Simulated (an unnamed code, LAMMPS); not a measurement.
# Relaxing amorphous 96SiO2-4P2O5 (mol %) (88 atoms), part 2 of 4

Aim: bring amorphous 96SiO2-4P2O5 (mol %) (88 atoms) to a nearby minimum of the energy and see what moves.

unnamed code; Kohn-Sham DFT, PBE, PAW (set soft_2), plane waves.

The cell: 27 Si, 2 P and 59 O. The quench rate of 50 K/ps is orders of magnitude faster than experiment. The starting topology of bonds comes from the classical model. Only the Γ point is sampled in the main run, in a cell whose shortest periodic width is 11 Å.

So far. Step 3 (Single point at the start): Neighbours are counted within 2.16 Å (O-Si), 1.98 Å (O-P).

## (4) Cell and atoms relaxed

The cell is relaxed with the atoms, since the starting lattice needn't suit this functional.

Input file input.yaml:

```yaml
crystal:
  lattice:
    - [10.9769, 0.0, 0.0]
    - [0.0, 10.9769, 0.0]
    - [0.0, 0.0, 10.9769]
  atoms:
    [... the 88 atom lines of step 3 ...]
kpoints:
  mp_grid: { grid: [1, 1, 1] }
hamiltonian:
  xc: pbe
scf:
  occupations: { method: fermi_dirac, width: 0.025 }
output:
  forces: true
relax:
  f_tol: 0.04
  max_steps: 250
  cell: {}
```

Run with:

```bash
$ dft run input.yaml --threads 4 --pin off --max-ram 8192MiB --backend cpu --events-out ev --progress --plain --runs-dir out
```

Numbers of over 12 decimals in the logs are rounded to 6 here.

Output:

```text
[...]
Crystal: 88 atoms, lattice volume = 1322.632 Å³
Basis set: ecut = 420 eV, 25725 PW (Γ), exchange–correlation on 150×150×150 points (8 copies of the dense FFT grid, shifted against one another)
Bands: 324, of which v1, the nominal top of the filled ones, is band 236 counted from 1 (235 counted from 0)
Symmetry: 1 space group operations
[...]
k-points: 1
[...]
SCF iter   1: F=—  HF=-52238.681965 eV  |F-HF|=—  |Δ(HF+E_count)|=         —  Δρ=2.37e-3  dr2=8.87e-2  ethr=1.77e-3  ⟨swp⟩=7.0  Hψ=1705  notcnv=0  defer=56
[...]
SCF iter   8: F=-52238.678406 eV  HF=-52238.678406 eV  |F-HF|=4.72e-9  |Δ(HF+E_count)|=   1.87e-8  Δρ=1.83e-6  dr2=3.20e-8  ethr=2.12e-11  ⟨swp⟩=3.0  Hψ=1156  notcnv=0
SCF 1 converged in 8 iterations: F = -52238.678406 eV  dr2 = 3.20e-8
[...]
relax step   1: F+E_penalty+E_count = -52238.67840604 eV  Δ(F+E_penalty+E_count) = +0.000e0 eV  max|allowed force component| = 3.001e0 eV/Å  Δτ_max = 0.0000 Å  P = +1.486 GPa  Ω = 1322.632 Å³  (8 SCF iters, dr2 threshold 1.00e-7 eV, accepted)
[... from here on, the SCF cycles and remarks between the steps are left out ...]
relax step   2: F+E_penalty+E_count = -52241.10862449 eV  Δ(F+E_penalty+E_count) = -2.430e0 eV  max|allowed force component| = 1.929e0 eV/Å  Δτ_max = 0.0834 Å  P = +0.778 GPa  Ω = 1321.095 Å³  energy of the carried Pulay correction = +5.238e-3 eV  (7 SCF iters, dr2 threshold 8.80e-6 eV, accepted)
relax step   3: F+E_penalty+E_count = -52243.62853862 eV  Δ(F+E_penalty+E_count) = -2.520e0 eV  max|allowed force component| = 6.391e-1 eV/Å  Δτ_max = 0.1543 Å  P = +0.120 GPa  Ω = 1295.954 Å³  energy of the carried Pulay correction = +9.179e-2 eV  (8 SCF iters, dr2 threshold 8.80e-6 eV, accepted)
relax step   4: F+E_penalty+E_count = -52243.90731766 eV  Δ(F+E_penalty+E_count) = -2.788e-1 eV  max|allowed force component| = 4.370e-1 eV/Å  Δτ_max = 0.0611 Å  P = -0.211 GPa  Ω = 1290.368 Å³  energy of the carried Pulay correction = +1.112e-1 eV  (6 SCF iters, dr2 threshold 8.80e-6 eV, accepted)
relax step   5: F+E_penalty+E_count = -52244.08468344 eV  Δ(F+E_penalty+E_count) = -1.774e-1 eV  max|allowed force component| = 2.318e-1 eV/Å  Δτ_max = 0.0503 Å  P = -0.037 GPa  Ω = 1280.853 Å³  energy of the carried Pulay correction = +1.446e-1 eV  (6 SCF iters, dr2 threshold 8.80e-6 eV, accepted)
relax step   6: F+E_penalty+E_count = -52244.29466698 eV  Δ(F+E_penalty+E_count) = -2.100e-1 eV  max|allowed force component| = 6.491e-1 eV/Å  Δτ_max = 0.2000 Å  P = -0.028 GPa  Ω = 1278.488 Å³  energy of the carried Pulay correction = +1.529e-1 eV  (8 SCF iters, dr2 threshold 3.36e-6 eV, accepted)
relax step   7: F+E_penalty+E_count = -52244.36784419 eV  Δ(F+E_penalty+E_count) = -7.318e-2 eV  max|allowed force component| = 3.193e-1 eV/Å  Δτ_max = 0.1714 Å  P = -0.212 GPa  Ω = 1275.587 Å³  energy of the carried Pulay correction = +1.631e-1 eV  (7 SCF iters, dr2 threshold 8.80e-6 eV, accepted)
relax step   8: F+E_penalty+E_count = -52244.40277648 eV  Δ(F+E_penalty+E_count) = -3.493e-2 eV  max|allowed force component| = 2.113e-1 eV/Å  Δτ_max = 0.0311 Å  P = +0.306 GPa  Ω = 1273.413 Å³  energy of the carried Pulay correction = +1.708e-1 eV  (6 SCF iters, dr2 threshold 6.37e-6 eV, accepted)
relax step   9: F+E_penalty+E_count = -52244.44406566 eV  Δ(F+E_penalty+E_count) = -4.129e-2 eV  max|allowed force component| = 9.812e-2 eV/Å  Δτ_max = 0.1206 Å  P = -0.045 GPa  Ω = 1275.818 Å³  energy of the carried Pulay correction = +1.623e-1 eV  (7 SCF iters, dr2 threshold 2.79e-6 eV, accepted)
relax step  10: F+E_penalty+E_count = -52244.45220043 eV  Δ(F+E_penalty+E_count) = -8.135e-3 eV  max|allowed force component| = 1.104e-1 eV/Å  Δτ_max = 0.0277 Å  P = -0.003 GPa  Ω = 1274.715 Å³  energy of the carried Pulay correction = +1.662e-1 eV  (7 SCF iters, dr2 threshold 6.02e-7 eV, accepted)
relax step  11: F+E_penalty+E_count = -52244.45268113 eV  Δ(F+E_penalty+E_count) = -4.807e-4 eV  max|allowed force component| = 2.561e-2 eV/Å  Δτ_max = 0.0153 Å  P = -0.010 GPa  Ω = 1274.762 Å³  energy of the carried Pulay correction = +1.661e-1 eV  (6 SCF iters, dr2 threshold 7.62e-7 eV, accepted)
relax step  12: F+E_penalty+E_count = -52244.46683943 eV  Δ(F+E_penalty+E_count) = -1.416e-2 eV  max|allowed force component| = 2.483e-2 eV/Å  Δτ_max = 0.0000 Å  P = -0.067 GPa  Ω = 1274.762 Å³  stress off target by 3.47e-1 GPa  SCF on the basis re-selected at this cell (its energy is not comparable with the rows above)  (8 SCF iters)
relax step  13: F+E_penalty+E_count = -52244.48635434 eV  Δ(F+E_penalty+E_count) = -1.951e-2 eV  max|allowed force component| = 4.550e-2 eV/Å  Δτ_max = 0.0326 Å  P = +0.012 GPa  Ω = 1272.451 Å³  energy of the carried Pulay correction = +7.309e-3 eV  (7 SCF iters, dr2 threshold 3.01e-7 eV, accepted)
relax step  14: F+E_penalty+E_count = -52244.48738815 eV  Δ(F+E_penalty+E_count) = -1.034e-3 eV  max|allowed force component| = 1.979e-2 eV/Å  Δτ_max = 0.0093 Å  P = -0.001 GPa  Ω = 1272.449 Å³  energy of the carried Pulay correction = +7.381e-3 eV  (7 SCF iters, dr2 threshold 1.29e-7 eV, accepted)
relax step  15: F+E_penalty+E_count = -52244.48500829 eV  Δ(F+E_penalty+E_count) = +2.380e-3 eV  max|allowed force component| = 1.973e-2 eV/Å  Δτ_max = 0.0000 Å  P = -0.009 GPa  Ω = 1272.449 Å³  stress off target by 3.54e-2 GPa  SCF on the basis re-selected at this cell (its energy is not comparable with the rows above)  (6 SCF iters)
basis re-selected at this cell: Δ(F+E_penalty+E_count) = +2.380e-3 eV, ΔP = -0.008 GPa vs the last step (what re-selecting the basis moved, of the pressure what is left beyond the Pulay correction that the steps carried, after the strain that the cell walked since its last selection, [...]
SCF converged after 6 iterations
Free energy (F): -52244.485008 eV
[...]
Internal energy: -52244.485008 eV  (E = F + TS)
E sigma→0 (E₀):  -52244.485008 eV
Fermi energy:    4.410795 eV
[...]
--- Forces (eV/Å), atoms counted from 1 ---
  atom   1  Si    -0.00091048     0.00067826     0.00035454
  atom   2  Si    -0.00378252     0.00402431    -0.00012831
  atom   3  Si     0.00142374    -0.00108385    -0.00036855
  atom   4  Si     0.00027903    -0.00010033    -0.00041407
  atom   5  Si    -0.00178934    -0.00316118     0.00170972
  atom   6  Si     0.00008914     0.00376382     0.00227253
  atom   7  Si    -0.00039124    -0.00123668     0.00144846
  atom   8  Si    -0.00011305    -0.00083953     0.00267536
  atom   9  Si     0.00305831    -0.00433021     0.00222935
  atom  10  Si     0.00357665     0.00086545     0.00564789
  atom  11  Si     0.00154092     0.00263252    -0.00020732
  atom  12  Si    -0.00035279     0.00340432     0.00130130
  atom  13  Si    -0.00384210    -0.00315775    -0.00631575
  atom  14  Si     0.00015420     0.00385690    -0.00005173
[...]
atom  87  O      0.00017793    -0.00132899    -0.00029459
  atom  88  O      0.00518914    -0.00087127     0.00198104
  max |Σ_I F_I| component: 1.89e-5 eV/Å
--- Stress (GPa, compression-positive) ---
       -0.023119      -0.004230      -0.005607
       -0.004233      -0.032392      -0.007808
       -0.005608      -0.007808       0.028042
  P = ⅓ Tr σ = -0.0092 GPa (-0.092 kbar)
--- Relaxed structure (13 steps of the walk, 13 accepted, 2 SCFs on fresh bases) ---
  F+E_penalty+E_count = -52244.48500829 eV   max|allowed force component| = 1.973e-2 eV/Å   (the final SCF, on the basis selected at the relaxed cell)
  cell:  # Å, volume = 1272.4495 Å³
    - [10.694163, -0.181896, -0.094546]
    - [-0.181896, 10.402852, -0.145184]
    - [-0.094546, -0.145184, 11.444080]
  atoms:
    - { symbol: Si, position: [0.288308, 0.901466, 0.954557] }
    - { symbol: Si, position: [0.025148, 0.249073, 0.414434] }
    - { symbol: Si, position: [0.065623, 0.242918, 0.135424] }
    - { symbol: Si, position: [0.291795, 0.176903, 0.998821] }
[...]
- { symbol: O, position: [0.797313, 0.518765, 0.033206] }
```

The job ended after 97 s (4 threads of AMD EPYC 9R14 (Zen 4), shared host; peak memory 1.6 GiB; 6 min of CPU time).

Step by step:

```csv
step,energy less that of the first step (eV),largest force component (eV/Å),pressure (GPa),volume (Å³)
1,0.0000,3.0009,1.49,1322.63
2,-2.4302,1.9292,0.78,1321.10
3,-4.9501,0.6391,0.12,1295.95
4,-5.2289,0.4370,-0.21,1290.37
5,-5.4063,0.2318,-0.04,1280.85
6,-5.6163,0.6491,-0.03,1278.49
7,-5.6894,0.3193,-0.21,1275.59
8,-5.7244,0.2113,0.31,1273.41
9,-5.7657,0.0981,-0.04,1275.82
10,-5.7738,0.1104,0.00,1274.72
11,-5.7743,0.0256,-0.01,1274.76
12*,-5.7884,0.0248,-0.07,1274.76
13,-5.8079,0.0455,0.01,1272.45
14,-5.8090,0.0198,0.00,1272.45
15*,-5.8066,0.0197,-0.01,1272.45
```

Relaxation steps marked * repeat the geometry before them on a plane-wave basis chosen anew for their cell, so energy and pressure can jump there.

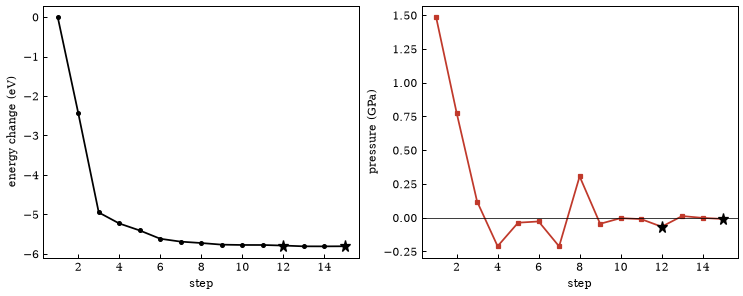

Energy and pressure along the relaxation. Stars mark steps on a basis chosen anew.

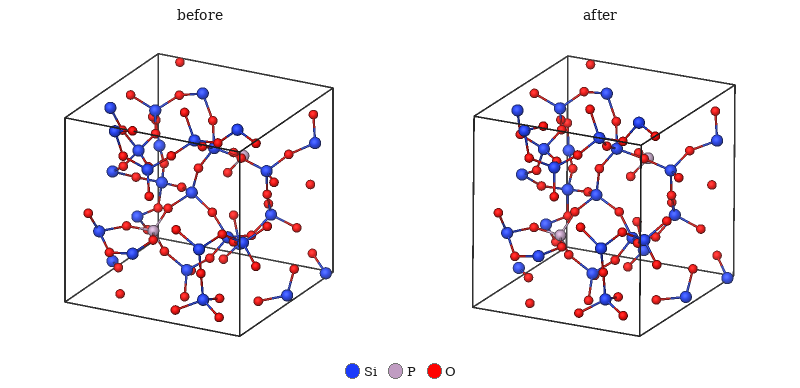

Before and after, at one scale. Bonds to atoms that aren't drawn are left out.

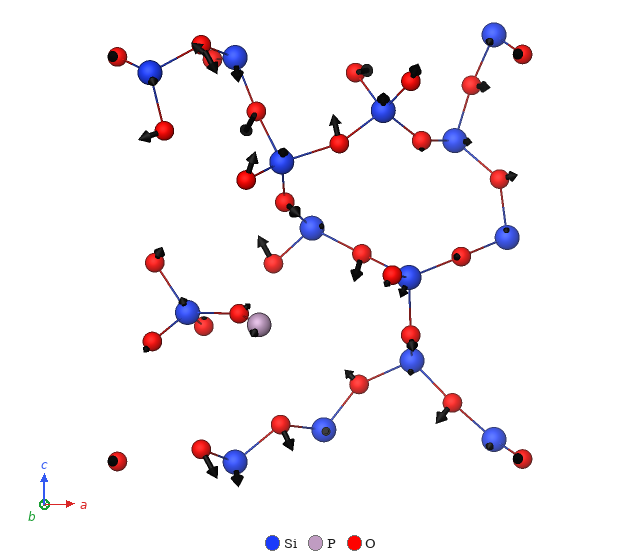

Displacements in the relaxation, exaggerated, measured against the changing cell; the longest in the cell stands for 0.66 Å. Drawn is a slice 4 Å thick, seen along the normal of the ac plane. Bonds to atoms that aren't drawn are left out.

```
     cell as run  before   after  change
           a (Å)  10.977  10.696  -2.6 %
           b (Å)  10.977  10.405  -5.2 %
           c (Å)  10.977  11.445  +4.3 %
           α (°)   90.00   91.52  +1.7 %
           β (°)   90.00   90.97  +1.1 %
           γ (°)   90.00   91.97  +2.2 %
volume (Å³/atom)   15.03   14.46  -3.8 %
```

The atoms that moved most (Å, as changes of fractional coordinates times the final cell):

```csv
atom,dx,dy,dz,length
O32,-0.111,0.561,-0.324,0.657
O53,0.203,0.423,-0.005,0.469
O59,0.307,0.175,-0.221,0.417
O48,0.161,-0.147,-0.303,0.373
O57,0.273,0.229,0.013,0.356
O37,-0.077,-0.249,-0.234,0.350
O55,-0.072,0.125,-0.303,0.335
O68,-0.159,0.021,0.294,0.335
```

The relaxation changed the energy by -66.0 meV/atom, and atoms moved by 0.22 Å r.m.s., 0.66 Å at most.

## (5) Structure statistics after relaxation

Bonds before and after, by the cutoffs listed below:

| pair | bonds before | bonds after | mean before (Å) | mean after (Å) | spread before (Å) | spread after (Å) |
| --- | --- | --- | --- | --- | --- | --- |
| O-Si | 109 | 109 | 1.631 | 1.637 | 0.058 | 0.031 |
| O-P | 8 | 8 | 1.534 | 1.555 | 0.023 | 0.041 |

Density 2.30 g/cm³, 14.46 Å³ an atom.

Pair distribution functions g(r), in bins of 0.2 Å:

```csv
r (Å),total,O-O,O-Si,O-P,Si-Si,Si-P,P-P
1.40,0.06,0.00,0.00,1.97,0.00,0.00,0.00
1.60,5.31,0.00,12.01,12.22,0.00,0.00,0.00
1.80,0.39,0.00,0.95,0.00,0.00,0.00,0.00
2.00,0.00,0.00,0.00,0.00,0.00,0.00,0.00
2.20,0.00,0.00,0.00,0.00,0.00,0.00,0.00
2.40,0.18,0.40,0.00,0.00,0.00,0.00,0.00
2.60,2.28,5.07,0.00,0.00,0.00,0.00,0.00
2.80,0.96,1.92,0.04,0.00,0.85,0.00,0.00
3.00,0.72,0.48,0.17,0.45,3.53,6.15,0.00
3.20,0.69,0.45,0.39,0.44,3.15,0.96,0.00
3.40,0.70,0.53,1.08,0.72,0.00,0.00,0.00
3.60,0.85,0.84,1.10,0.65,0.00,0.00,0.00
3.80,0.89,0.54,1.45,1.46,0.10,0.00,0.00
4.00,1.21,0.44,2.18,1.60,0.60,0.58,0.00
4.20,1.36,0.87,1.90,2.90,1.02,0.00,0.00
4.40,1.00,0.95,0.94,0.65,1.59,1.44,0.00
4.60,0.98,1.35,0.66,0.61,0.85,0.00,12.10
4.80,0.99,1.41,0.49,1.11,0.96,2.01,0.00
5.00,1.07,1.44,0.63,1.04,1.22,1.49,0.00
```

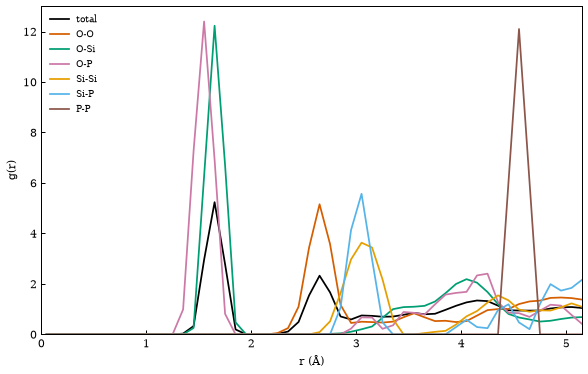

Pair distribution functions, lightly smoothed.

Bonds by pair of elements; cutoffs follow the first minimum of g(r), held within bounds set by covalent radii, and pairs that aren't listed don't count as bonded:

```csv
pair A-B,cutoff (Å),bonds,mean length (Å),spread (Å),shortest (Å),B about A,A about B
O-Si,2.12,109,1.64,0.031,1.59,1.85,4.04
O-P,2.02,8,1.55,0.041,1.47,0.136,4
```

How many atoms have how many bonded neighbours:

```csv
element,mean,1,2,4,5
O,1.98,1,58,0,0
P,4,0,0,2,0
Si,4.04,0,0,26,1
```

Bond angles, per cent of each kind in bins of 5°:

```
angle (°)  O-Si-O  Si-O-Si  O-P-O
    85–90     1.2      0.0    0.0
    90–95     2.4      0.0    0.0
   95–100     1.2      0.0   16.7
  100–105     9.6      0.0    8.3
  105–110    42.8      0.0   25.0
  110–115    32.5      0.0   33.3
  115–120     7.2      2.0    8.3
  120–125     2.4      7.8    8.3
  125–130     0.0      7.8    0.0
  130–135     0.0     21.6    0.0
  135–140     0.0      5.9    0.0
  140–145     0.0      7.8    0.0
  145–150     0.0      9.8    0.0
  150–155     0.0      9.8    0.0
  155–160     0.0      9.8    0.0
  160–165     0.0      9.8    0.0
  165–170     0.0      5.9    0.0
  170–175     0.0      0.0    0.0
  175–180     0.6      2.0    0.0
```

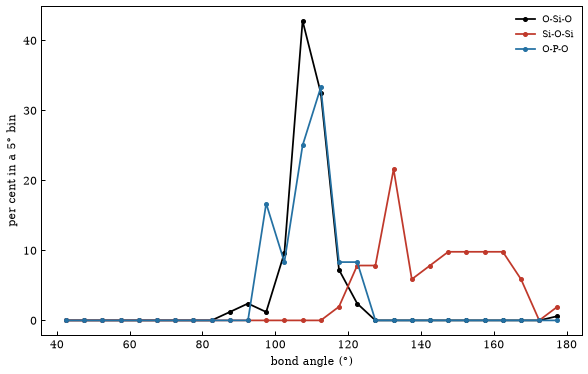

Distributions of the most common bond angles.

Bond angles (no mean is given where the spread exceeds 20°):

```csv
angle,count,mean (°),spread (°)
O-Si-O,166,109,7.7
Si-O-Si,51,144,14.8
O-P-O,12,109,6.1
P-O-Si,7,140,6
```

Oxygen atoms by the number of network formers (Si, P, Ge, B, Al, As, Ga) bound to them:

```csv
network formers bound to O,O atoms,per cent
0,0,0
1,1,1.7
2,58,98.3
```

Network units: each former by its oxygen neighbours and how many of them bridge to another former:

```
former  O neighbours  bridging O  atoms
    Si             4           4     26
    Si             5           5      1
     P             4           3      1
     P             4           4      1
```

Bond length by coordination (bonds to H left out):

| element | coordination | atoms | mean bond length (Å) |
| --- | --- | --- | --- |
| O | 1 | 1 | 1.47 |
| O | 2 | 58 | 1.63 |
| Si | 4 | 26 | 1.63 |
| Si | 5 | 1 | 1.73 |

Rings of the network by King's shortest-path rule, up to 12 atoms, one path for each pair of neighbours; H, halogens, alkali and alkaline-earth atoms are left out, and the last column divides by all other atoms, bonded or not:

```
ring size (atoms)  rings  per network atom
                6      2             0.023
                8      5             0.057
               10     12             0.136
               12     10             0.114
```

For some of the pairs, g(r) has its first main peak near 2.6 Å (O-O), 1.6 Å (O-Si), 1.6 Å (O-P), 3.1 Å (Si-Si) and 3.0 Å (Si-P). Counting bonds as in the table, 98 % of O atoms have 2, all P atoms have 4 and 96 % of Si atoms have 4 bonded neighbours. The O-Si-O angle averages 109° with a spread of 8°. 98 % of the oxygens bridge two formers (Si and P) and 2 % are non-bridging. The commonest Si unit has 4 oxygens, 4 of them shared with other formers (26 of 27 atoms). Rings of 10 atoms are the most common (41 % of those counted); sizes run from 6 to 12, where the search stops.

[end of part 2 of 4]

[Logs are printed without paths, hosts, clocks, repeated set-up lines and the standing remarks that a program may print on its own settings, such as how far it seeks lower states.]

[Hosts, paths, dates, database ids (printed as entryN), source tags and the programs' standing remarks are cut or masked in the printed files.]
